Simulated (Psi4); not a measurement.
**C3H7F (SMILES CC(C)F): B2PLYP/cc-pVDZ (density fitting for correlation)**

What is the vertical ionisation energy of C3H7F at B2PLYP/cc-pVDZ (density fitting for correlation)? 

The results are computed with Psi4 1.11.

### Step 1. The molecule

C3H7F: 11 atoms, total charge 0, spin state singlet. As SMILES, `CC(C)F`. The coordinates come from a PBE0-D4/def2-TZVP relaxation.

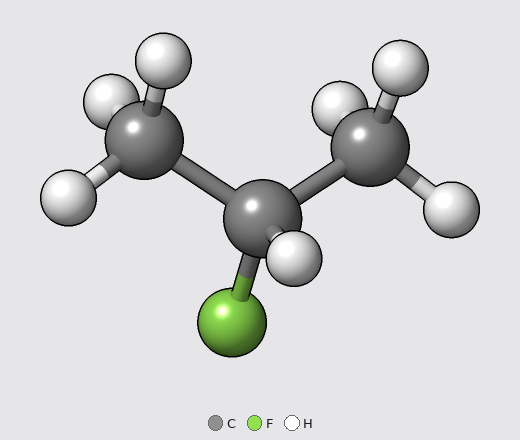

The structure, seen from a chosen angle (carbon grey, fluorine green, hydrogen white).

### Step 2. The energy at B2PLYP/cc-pVDZ (density fitting for correlation)

File job.in:

```
memory 1.6 GB

molecule system {
  0 1
  C     -0.234500     1.045100    -0.703000
  C     -0.479600    -0.306600    -0.081300
  C      0.626400    -0.766200     0.834700
  F     -0.614100    -1.242400    -1.108400
  H     -1.041900     1.303400    -1.390000
  H     -0.180600     1.814100     0.071000
  H      0.707700     1.043900    -1.256000
  H     -1.436600    -0.307200     0.453700
  H      1.578500    -0.788700     0.299400
  H      0.417300    -1.766700     1.216600
  H      0.722800    -0.085600     1.683800
  symmetry c1
}

set puream true
set e_convergence 1e-09
set d_convergence 1e-08
set scf_type pk
set dft_radial_points 99
set dft_spherical_points 590
set num_frozen_docc 4

energy('b2plyp/cc-pVDZ')
```

Command:

```console
$ psi4 job.in job.out -n 1
```

job.out, cut to the lines that bear on the results:

```text
[...]
  Running in c1 symmetry.
[...]
  Nuclear repulsion =  133.058599214639941
[...]
  Multiplicity = 1
[...]
  Nalpha       = 17
  Nbeta        = 17
[...]
    Number of basis functions: 91
[...]
   @RKS iter   1:  -217.78629039956522   -4.28152e-01   6.34005e-03 ADIIS/DIIS
[...]
   @RKS iter  10:  -217.96365194982320   -1.40687e-11   6.47234e-09 DIIS
[...]
    Orbital Energies [Eh]
    ---------------------
    Doubly Occupied:
       1A    -25.329431     2A    -10.697075     3A    -10.620054
       4A    -10.620033     5A     -1.338772     6A     -0.904808
       7A     -0.805357     8A     -0.688246     9A     -0.581456
      10A     -0.541186    11A     -0.537255    12A     -0.475064
      13A     -0.460912    14A     -0.455267    15A     -0.440341
      16A     -0.393593    17A     -0.387608
[...]
  @RKS Final Energy:  -217.96365194982320
   => Energetics <=
    Nuclear Repulsion Energy =            133.0585992146399406
    One-Electron Energy =                -561.3759880132386115
    Two-Electron Energy =                 224.4274882753626343
    DFT Exchange-Correlation Energy =     -14.0737514265871280
    Empirical Dispersion Energy =           0.0000000000000000
    VV10 Nonlocal Energy =                  0.0000000000000000
    Total Energy =                       -217.9636519498232019
[...]
 Multipole Moments:
 ------------------------------------------------------------------------------------
     Multipole            Electronic (a.u.)      Nuclear  (a.u.)        Total (a.u.)
 ------------------------------------------------------------------------------------
 L = 1.  Multiply by 2.5417464519 to convert [e a0] to [Debye]
 Dipole X            :         -2.2670775            2.3802645            0.1131869
 Dipole Y            :         -3.8598366            4.3660588            0.5062223
 Dipole Z            :         -3.2772747            3.8102795            0.5330048
 Magnitude           :                                                    0.7437516
[...]
```

It took 27 s on 1 thread of AMD EPYC 7R43 (Zen 3), shared host; peak memory 0.88 GiB.

### Step 3. The doublet cation, same level

File calc.py:

```python
import psi4

psi4.set_memory(1600000000)
psi4.set_num_threads(1)
psi4.set_output_file('c3h7f.out', False)

molecule = psi4.geometry("""
1 2
C
C 1 1.507872
C 2 1.507821 1 113.85887
F 2 1.395975 3 108.25902 1 120.43626
H 1 1.091138 2 110.58045 4 56.8664
H 1 1.092402 5 108.41938 2 -121.0406
H 1 1.092498 5 108.64619 6 -117.70059
H 2 1.096392 4 105.93567 1 118.06034
H 3 1.092496 2 110.3566 8 178.72969
H 3 1.091133 9 108.63987 2 121.39149
H 3 1.092465 10 108.42862 9 -117.69456
symmetry c1
""")

psi4.set_options({
    'basis': 'cc-pVDZ',
    'reference': 'uks',
    'puream': True,
    'e_convergence': 1e-09,
    'd_convergence': 1e-08,
    'scf_type': 'pk',
    'dft_radial_points': 99,
    'dft_spherical_points': 590,
    'num_frozen_docc': 4,
    'maxiter': 200,
})

E, wfn = psi4.energy("B2PLYP", return_wfn=True)
print(f'B2PLYP energy: {E:.10f} Eh')
```

Command:

```console
$ python calc.py
```

c3h7f.out, cut to the lines that bear on the results:

```text
[...]
  Running in c1 symmetry.
[...]
  Nuclear repulsion =  133.058594560611880
[...]
  Multiplicity = 2
[...]
  Nalpha       = 17
  Nbeta        = 16
[...]
    Number of basis functions: 91
[...]
   @UKS iter   1:  -217.40547512057006   -4.73371e-02   5.43899e-03 ADIIS/DIIS
[...]
   @UKS iter  25:  -217.53490041188152   -6.99202e-10   8.47688e-09 DIIS
[...]
   @S^2 Observed:                7.574204648E-01
[...]
    Orbital Energies [Eh]
    ---------------------
    Alpha Occupied:
       1A    -25.679303     2A    -11.007599     3A    -10.867983
       4A    -10.866908     5A     -1.670664     6A     -1.188812
       7A     -1.056514     8A     -0.979846     9A     -0.896259
      10A     -0.832063    11A     -0.829871    12A     -0.762776
      13A     -0.715380    14A     -0.703454    15A     -0.684108
      16A     -0.682110    17A     -0.657744
    Alpha Virtual:
      18A     -0.103687    19A     -0.073304    20A     -0.059570
      21A     -0.033499    22A     -0.015170    23A     -0.011379
      24A      0.015328    25A      0.022198    26A      0.042416
[...]
  @UKS Final Energy:  -217.53490041188152
   => Energetics <=
    Nuclear Repulsion Energy =            133.0585945606118798
    One-Electron Energy =                -552.0927411211805520
    Two-Electron Energy =                 215.3777216780657398
    DFT Exchange-Correlation Energy =     -13.8784755293785906
    Empirical Dispersion Energy =           0.0000000000000000
    VV10 Nonlocal Energy =                  0.0000000000000000
    Total Energy =                       -217.5349004118815230
[...]
 Multipole Moments:
 ------------------------------------------------------------------------------------
     Multipole            Electronic (a.u.)      Nuclear  (a.u.)        Total (a.u.)
 ------------------------------------------------------------------------------------
 L = 1.  Multiply by 2.5417464519 to convert [e a0] to [Debye]
 Dipole X            :         -2.7933658            3.7708795            0.9775136
 Dipole Y            :          3.7105190           -4.1922722           -0.4817532
 Dipole Z            :          2.4101332           -2.7297766           -0.3196433
 Magnitude           :                                                    1.1356896
[...]
```

The script printed:

```text
B2PLYP energy: -217.7405140193 Eh
```

Wall time 79 s (1 thread of AMD EPYC 7R43 (Zen 3), shared host); peak memory 0.89 GiB.

### Step 4. Outcome

At B2PLYP/cc-pVDZ (density fitting for correlation), 4 core orbitals frozen:

| quantity | value |
| --- | --- |
| singlet C3H7F: total energy | -218.16498 Eh |
| singlet C3H7F: HOMO energy (SCF part's orbitals) | -10.55 eV |
| singlet C3H7F: LUMO energy (SCF part's orbitals) | 2.93 eV |
| singlet C3H7F: HOMO–LUMO gap (SCF part's orbitals) | 13.48 eV |
| doublet cation: total energy | -217.74051 Eh |
| doublet cation: HOMO energy (SCF part's orbitals) (highest over α and β) | -17.72 eV |
| doublet cation: LUMO energy (SCF part's orbitals) (lowest over α and β) | -12.78 eV |
| doublet cation: ⟨S²⟩ | 0.757 |
| vertical ionisation energy (to the doublet cation) | 11.550 eV |

In words: Removing an electron at fixed nuclei costs 11.55 eV (266 kcal/mol). The negative HOMO energy of the first species, 10.55 eV, lies 1.00 eV below that difference.
